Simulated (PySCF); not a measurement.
Run report: C4H6GeS2, NMR shielding calculation

- system: C4H6GeS2
- method: GIAO PBE0/pcSseg-1 NMR shielding, non-relativistic, gas phase (PySCF 2.14.0)

The geometry comes from this level: GFN2-xTB. Figures and captions count atoms from 1; the log counts them from 0 in places.

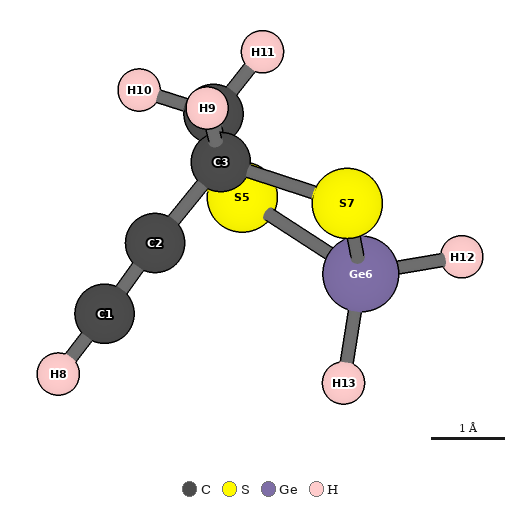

The structure (ball-and-stick view, seen at a tilt; atoms are numbered from 1 in the order of the input). Sticks mark near contacts. Bond lengths as drawn: C–C 1.20 to 1.52 Å, C–H 1.05 to 1.09 Å, C–S 1.84 to 1.86 Å, Ge–H 1.52 Å and Ge–S 2.22 Å.

Input
```
{"job": {"kind": "nmr", "xc": "PBE0", "basis": "pcSseg-1"}, "charge": 0, "multiplicity": 1}
C      2.249656    -1.175510     0.042754
C      1.512818    -0.300541    -0.312071
C      0.543741     0.689466    -0.708009
C     -0.048023     1.424961     0.483987
S     -0.913187     0.306260     1.655014
Ge    -1.770825    -1.007256     0.083125
S     -0.802339    -0.118990    -1.700421
H      2.929732    -1.916696     0.340521
H      0.992243     1.412059    -1.396488
H      0.745541     1.893737     1.066402
H     -0.754124     2.185544     0.150529
H     -3.281937    -0.929496    -0.049984
H     -1.407684    -2.463052     0.326913
```

The first line tells a small driver script what to run in PySCF; the rest is the geometry in Å.

Machine: 1 CPU thread, shared host.

Launched with:
```bash
OMP_NUM_THREADS=1 python <driver script> task.json out
```

Output
```
coarse grid: 55600 points
cycle   1  E = -3028.3037165967  dE =  2.994e-01  |g| = 9.404e-01  |ddm| = 3.774e+00
cycle   2  E = -3028.2688402171  dE =  3.488e-02  |g| = 1.005e+00  |ddm| = 1.418e+00
cycle   3  E = -3028.3844315905  dE = -1.156e-01  |g| = 1.405e-01  |ddm| = 8.355e-01
cycle   4  E = -3028.3864843722  dE = -2.053e-03  |g| = 9.904e-02  |ddm| = 1.875e-01
cycle   5  E = -3028.3887820458  dE = -2.298e-03  |g| = 1.891e-02  |ddm| = 8.241e-02
cycle   6  E = -3028.3888784573  dE = -9.641e-05  |g| = 2.826e-03  |ddm| = 2.515e-02
cycle   7  E = -3028.3888807172  dE = -2.260e-06  |g| = 6.597e-04  |ddm| = 4.895e-03
final grid: 113600 points
cycle   8  E = -3028.3888930551  dE = -4.278e-08  |g| = 6.772e-04  |ddm| = 2.751e-03
cycle   9  E = -3028.3888930052  dE =  4.995e-08  |g| = 8.313e-04  |ddm| = 2.163e-03
cycle  10  E = -3028.3888931650  dE = -1.598e-07  |g| = 1.680e-04  |ddm| = 1.149e-03
cycle  11  E = -3028.3888931716  dE = -6.577e-09  |g| = 4.303e-05  |ddm| = 1.840e-04
cycle  12  E = -3028.3888931720  dE = -4.175e-10  |g| = 5.644e-06  |ddm| = 3.392e-05
```

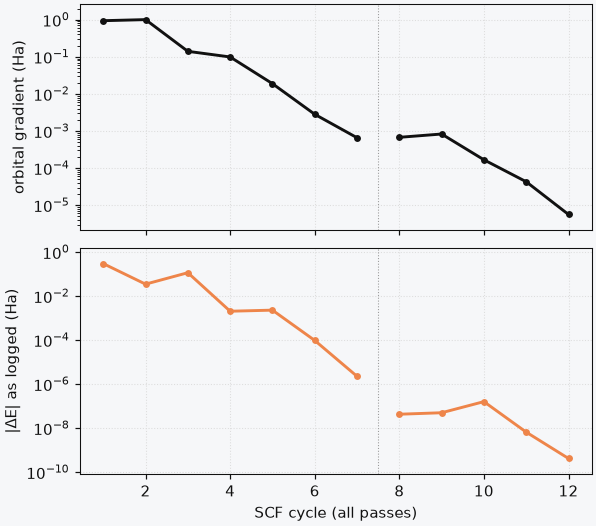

Convergence of the self-consistent field: orbital gradient and size of the energy change against the SCF cycle. The dotted line marks the change from a coarse to the final integration grid. The first 7 cycles use a coarse grid, the final grid takes over at cycle 8, and the field converges after 12 cycles in all.

```
converged SCF energy = -3028.3888931720

GIAO shielding tensors (ppm)
atom      isotropic    diamagn.    paramagn.     s11        s22        s33       span
  0 C      101.854     257.366    -155.513     29.922     50.057    225.581    195.659
  1 C      100.762     264.367    -163.605     -9.608     10.471    301.423    311.031
  2 C      141.149     245.243    -104.095    112.832    152.093    158.522     45.690
  3 C      138.620     248.112    -109.492    106.550    142.704    166.606     60.055
  4 S      644.834    1055.686    -410.852    463.214    607.195    864.093    400.879
  5 Ge    1330.761    2755.794   -1425.033   1206.028   1310.430   1475.824    269.796
  6 S      520.142    1055.798    -535.656    302.910    412.073    845.442    542.532
  7 H       29.590      33.874      -4.284     24.323     24.850     39.597     15.274
  8 H       27.527      27.900      -0.373     22.903     23.992     35.686     12.782
  9 H       28.493      28.735      -0.243     22.020     26.394     37.064     15.043
 10 H       28.892      29.526      -0.634     22.705     26.423     37.549     14.844
 11 H       26.004      27.607      -1.603     19.172     19.726     39.113     19.941
 12 H       25.876      28.076      -2.200     19.253     19.647     38.726     19.473
```

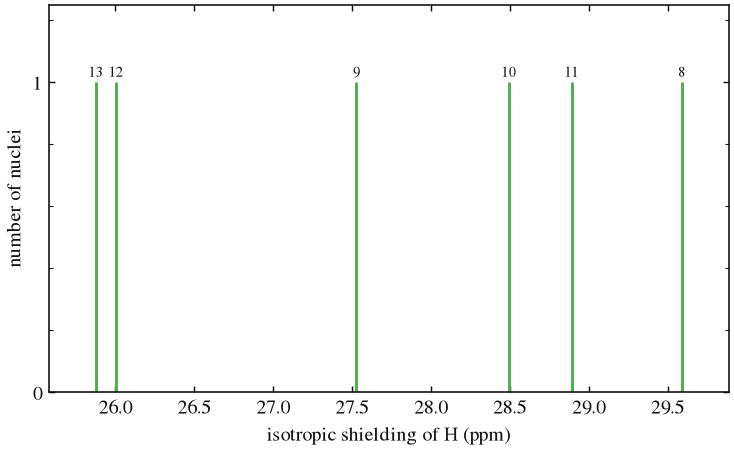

Isotropic shieldings of the hydrogen nuclei in this fixed geometry, labelled by atom number; shielding grows to the right, so chemical shift grows to the left. The least shielded is H13 (25.9 ppm), the most shielded H8 (29.6 ppm).

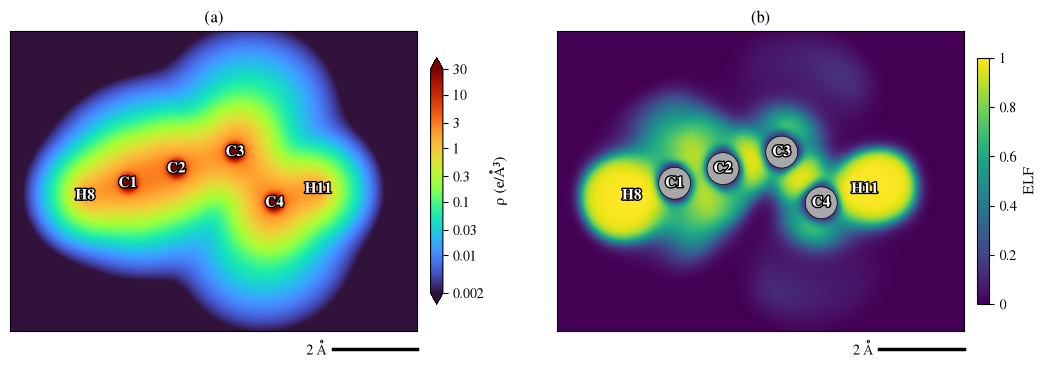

(a) electron density; (b) ELF on the plane of atoms C2, C3 and C4. Grey discs, where drawn, cover atomic cores. C–H (1.05 Å): ρ at the midpoint is about 2.1 e/Å³; the ELF climbs to about 1 towards the hydrogen, as it does in any bond to H (a covalent bond by its length).

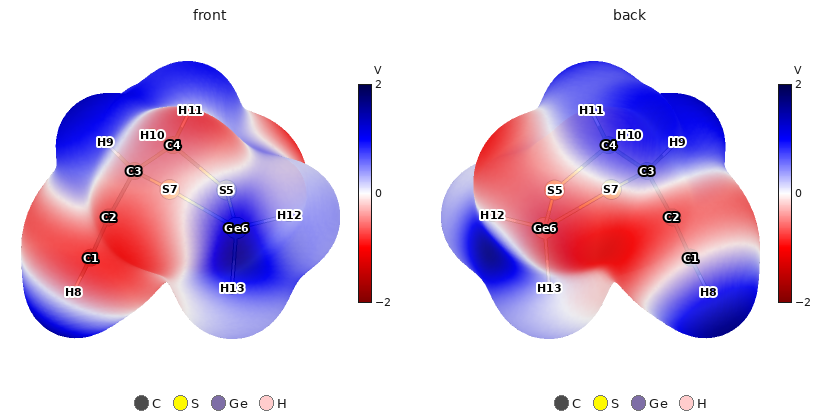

The electrostatic potential painted on the density surface at 0.002 e/bohr³, seen at a tilt and from behind; the colour scale runs from red (negative) to blue (positive).

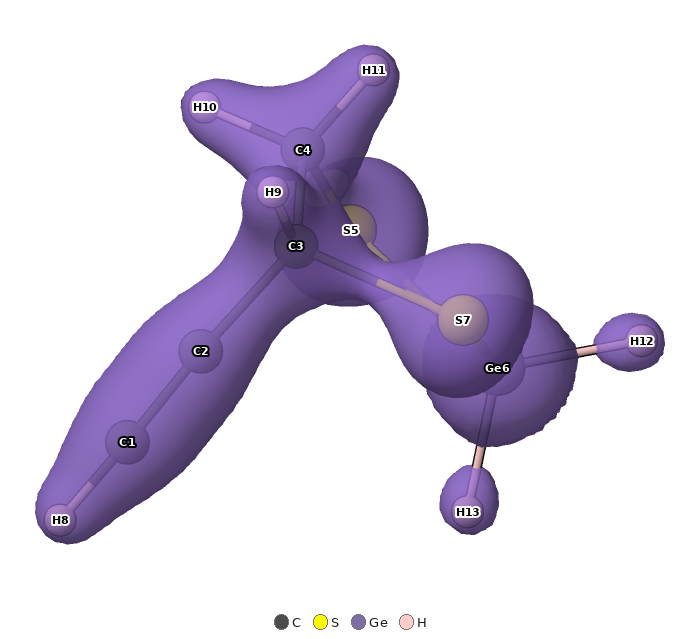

Isosurface of the total electron density at 1 e/Å³ (purple), seen at an oblique angle. At this value the surface falls into four separate pieces. It is pinched off along the Ge–S (2.22 Å) contacts. On the grid the lowest density along these lines, outside the cores, is 2.7 e/Å³ (C–C, 1.20 Å), 1.2 e/Å³ (C–S, 1.84 Å), 0.7 e/Å³ (Ge–S, 2.22 Å) and 2 e/Å³ (C–H, 1.05 Å).

Summary

| quantity | value |
| --- | --- |
| outcome | converged |
| total energy | −3028.388893 hartree |
| HOMO | −7.02 eV |
| LUMO | −0.58 eV |
| dipole moment | 0.68 D |
| isotropic shielding, C | 100.8 to 141.1 ppm |
| isotropic shielding, S | 520.1 to 644.8 ppm |
| isotropic shielding, Ge | 1330.8 ppm |
| isotropic shielding, H | 25.9 to 29.6 ppm |
| wall time | 60 s |
| peak memory | 0.9 GiB |

Notes

Spin–orbit coupling is left out, which matters for the heavy atoms.

Hardware used: one thread of Arm Neoverse N1. The machine was shared with other jobs.
